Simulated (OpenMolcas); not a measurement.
## Single-point calculation of SiH3Cl (part 1 of 2)

- system: SiH3Cl
- method: MC-PDFT (tPBE)/ANO-R1, sfX2C (OpenMolcas 26.06)

The geometry comes from this level: PBE0-D4/def2-TZVP.

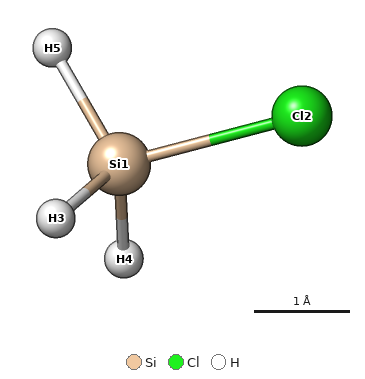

**Figure 1.** The input geometry (ball-and-stick view, seen at a tilt; atoms are numbered from 1 in the order of the input). Bond lengths as drawn: Cl–Si 2.05 Å and H–Si 1.48 Å.

**Input file**
```
>>> EXPORT MOLCAS_PRINT=2

&GATEWAY
 COORD
 coord.xyz
 BASIS
 ANO-R1
 GROUP
 NoSym
 RICD

&SEWARD

&RASSCF
 FILEORB
 $CurrDir/step2.RasOrb
 SPIN
 1
 NACTEL
 14 0 0
 INACTIVE
 10
 RAS2
 11
 ORBLISTING
 Nothing

&MCPDFT
 KSDFT
 T:PBE
```

**File coord.xyz**
```
5

Si    -0.112000     0.018600    -0.030900
Cl     1.838300    -0.513500     0.329900
H     -0.950900    -0.488300     1.079100
H     -0.534700    -0.585700    -1.314900
H     -0.190800     1.495400    -0.104700
```

Hardware: 1 thread of Intel Xeon @ 2.50GHz (Skylake/Cascade Lake), 176 GiB of memory available, shared host.

Run as:
```bash
export MOLCAS_MEM=1860
pymolcas step5.input > step5.log
```

**Output**
```
--- Start Module: gateway ---

                                              &GATEWAY

                       available to each process: 1.9 GB of memory, 1 thread

++    Symmetry information:
      ---------------------

                    Character Table for C1

                             E
                    a        1  x, y, xy, Rz, z, xz, Ry, yz, Rx, I
--

++    Basis set information:
      ----------------------

      Basis set label: SI.ANO-R...4S3P1D.

      Electronic valence basis set:
      ------------------
      Associated Effective Charge  14.000000 au
      Associated Actual Charge     14.000000 au
      Nuclear Model: Finite nucleus - Gaussian distribution
        Gaussian exponent, Xi/bohr**(-2):  4.34677E+08

      Shell  nPrim  nBasis  Cartesian Spherical Contaminant
         s      16       4        X
         p      11       3        X
         d       7       1                 X

      Basis set label: CL.ANO-R...4S3P1D.

      Electronic valence basis set:
      ------------------
      Associated Effective Charge  17.000000 au
      Associated Actual Charge     17.000000 au
      Nuclear Model: Finite nucleus - Gaussian distribution
        Gaussian exponent, Xi/bohr**(-2):  3.84638E+08

      Shell  nPrim  nBasis  Cartesian Spherical Contaminant
         s      17       4        X
         p      11       3        X
         d       7       1                 X

      Basis set label: H.ANO-R...2S1P.

      Electronic valence basis set:
      ------------------
      Associated Effective Charge   1.000000 au
      Associated Actual Charge      1.000000 au
      Nuclear Model: Finite nucleus - Gaussian distribution
        Gaussian exponent, Xi/bohr**(-2):  2.12482E+09

      Shell  nPrim  nBasis  Cartesian Spherical Contaminant
         s       7       2        X
         p       4       1        X
--

++    Molecular structure info:
      -------------------------

                    ************************************************
                    **** Cartesian Coordinates / bohr, angstrom ****
                    ************************************************

     Center  Label                x              y              z                     x              y              z
        1      SI1             -0.211649       0.035149      -0.058393             -0.112000       0.018600      -0.030900
        2      CL2              3.473884      -0.970374       0.623421              1.838300      -0.513500       0.329900
        3      H3              -1.796941      -0.922753       2.039203             -0.950900      -0.488300       1.079100
        4      H4              -1.010437      -1.106813      -2.484801             -0.534700      -0.585700      -1.314900
        5      H5              -0.360560       2.825896      -0.197854             -0.190800       1.495400      -0.104700

                    ***************************************
                    *    InterNuclear Distances / bohr    *
                    ***************************************

               1 SI1           2 CL2           3 H3            4 H4            5 H5
    1 SI1      0.000000
    2 CL2      3.880605        0.000000
    3 H3       2.798327        5.457865        0.000000
    4 H4       2.798141        5.457910        4.595550        0.000000
    5 H5       2.798195        5.457941        4.595649        4.595505        0.000000

                    *******************************************
                    *    InterNuclear Distances / angstrom    *
                    *******************************************

               1 SI1           2 CL2           3 H3            4 H4            5 H5
    1 SI1      0.000000
    2 CL2      2.053528        0.000000
    3 H3       1.480811        2.888178        0.000000
    4 H4       1.480713        2.888202        2.431860        0.000000
    5 H5       1.480741        2.888218        2.431913        2.431836        0.000000

                    **************************************
                    *    Valence Bond Angles / degree    *
                    **************************************
                          Atom centers                 Phi
                      3 H3       1 SI1      4 H4       110.40
                      3 H3       1 SI1      5 H5       110.40
                      4 H4       1 SI1      5 H5       110.40
--

            Nuclear Potential Energy             86.33721820 au

--- Stop Module: gateway /rc=_RC_ALL_IS_WELL_ ---
--- Module gateway spent 1 second ---

--- Start Module: seward ---

                                              &SEWARD

                       available to each process: 1.9 GB of memory, 1 thread

               SEWARD will generate:
                  Multipole Moment integrals up to order  2
                  Kinetic Energy integrals
                  Nuclear Attraction integrals (finite nuclei - Gaussian type)
                  One-Electron Hamiltonian integrals
                  Velocity integrals
                  Relativistic X2C integrals
                  Orbital angular momentum around (  1.7033  -0.4873   0.2959 )
                  Velocity quadrupole around (  1.7033  -0.4873   0.2959 )
                  Atomic mean-field integrals
                  RI decomposed two-electron repulsion integrals stored Cholesky style
                   - acCD auxiliary basis
                   - CD Threshold:   1.00E-04

                   Integrals are discarded if absolute value <: 1.00E-14
                   Integral cutoff threshold is set to       <: 1.00E-16

            Nuclear Potential Energy             86.33721820 au

      Basis set specifications :
      Symmetry species         a
      Basis functions           51

--- Stop Module: seward /rc=_RC_ALL_IS_WELL_ ---
--- Module seward spent 2 seconds ---

--- Start Module: rasscf ---

                                              &RASSCF

                       available to each process: 1.9 GB of memory, 1 thread

      Header of the ONEINT file:
      --------------------------

      OrdInt status: non-squared

      Cartesian coordinates in angstrom:
      -----------------------------------------------------
      No.  Label        X            Y            Z
      -----------------------------------------------------
       1   SI1       -0.11200000   0.01860000  -0.03090000
       2   CL2        1.83830000  -0.51350000   0.32990000
       3   H3        -0.95090000  -0.48830000   1.07910000
       4   H4        -0.53470000  -0.58570000  -1.31490000
       5   H5        -0.19080000   1.49540000  -0.10470000
      -----------------------------------------------------
      Nuclear repulsion energy =   86.33721820

++    Wave function specifications:
      -----------------------------

      Number of closed shell electrons          20
      Number of electrons in active shells      14
      Max number of holes in RAS1 space          0
      Max nr of electrons in RAS3 space          0
      Number of inactive orbitals               10
      Number of active orbitals                 11
      Number of secondary orbitals              30
      Spin quantum number                      0.0
      State symmetry                             1
--

++    Orbital specifications:
      -----------------------

      Symmetry species                           1
                                                 a
      Frozen orbitals                            0
      Inactive orbitals                         10
      Active orbitals                           11
      RAS1 orbitals                              0
      RAS2 orbitals                             11
      RAS3 orbitals                              0
      Secondary orbitals                        30
      Deleted orbitals                           0
      Number of basis functions                 51
--

++    CI expansion specifications:
      ----------------------------

      Number of CSFs                         32670
      Number of spin combinations            54615
      Number of determinants                108900
      Number of root(s) required                 1
      Root chosen for geometry opt.              1
      CI root used                               1

      highest root included in the CI            1
      max. size of the explicit Hamiltonian    200
--

++    Optimization specifications:
      ----------------------------

      RASSCF algorithm: LK RI/DF
      Maximum number of macro iterations       200
      Maximum number of SX iterations          100
      Threshold for RASSCF energy            1.000E-08
      Threshold for max MO rotation          1.000E-01
      Threshold for max BLB element          1.000E-04
      Level shift parameter                  5.000E-01
      Make Quasi-Newton update
--

      The MO-coefficients are taken from the file:
      step2.RasOrb
      Title: RASSCF average (pseudo-natural) orbitals

      Total molecular charge    0.00

      ************************************************************************************************************************
      *                                            Wave function control section                                             *
      ************************************************************************************************************************

                                         RASSCF iterations: Energy and convergence statistics
                                         ----------------------------------------------------

          iter iter root      energy       change     param      element    value   shift minimum  type update hh:mm:ss
 Nr of preliminary CI iterations:   4
        1   1    4    1  -752.32002374    0.00E+00  -2.74E-04   17  33 1  9.47E-05   0.00   0.00    SX    NO    0:00:01
        2   1    4    1  -752.32002380   -5.67E-08* -1.26E-04   16  34 1  1.78E-05   0.00   0.00    SX    NO    0:00:00
        3   1    3    1  -752.32002381   -8.86E-09  -7.00E-05   16  34 1  4.04E-06   0.00   0.00    SX    NO    0:00:00
        4   6    4    1  -752.32002754   -3.73E-06*  1.96E-04   17  33 1 -6.79E-05   0.00   0.00    SX    NO    0:00:01
        5   1    4    1  -752.32002756   -2.44E-08* -7.71E-05   16  34 1 -1.19E-05   0.00   1.30    QN   YES    0:00:00
        6   3    4    1  -752.32002757   -7.89E-09  -7.60E-04   17  33 1 -1.53E-05   0.00   1.11    QN   YES    0:00:01
      Convergence after  6 iterations
        7   4    4    1  -752.32002750    7.66E-08* -7.60E-04   16  34 1  1.01E-04*  0.00   1.11    QN   YES    0:00:01
```

The OpenMolcas run behind this (5 atoms in its input) took 16 s on one thread of Intel Xeon Platinum 8259CL (Skylake/Cascade Lake). The machine was shared with other jobs, which can slow a run.
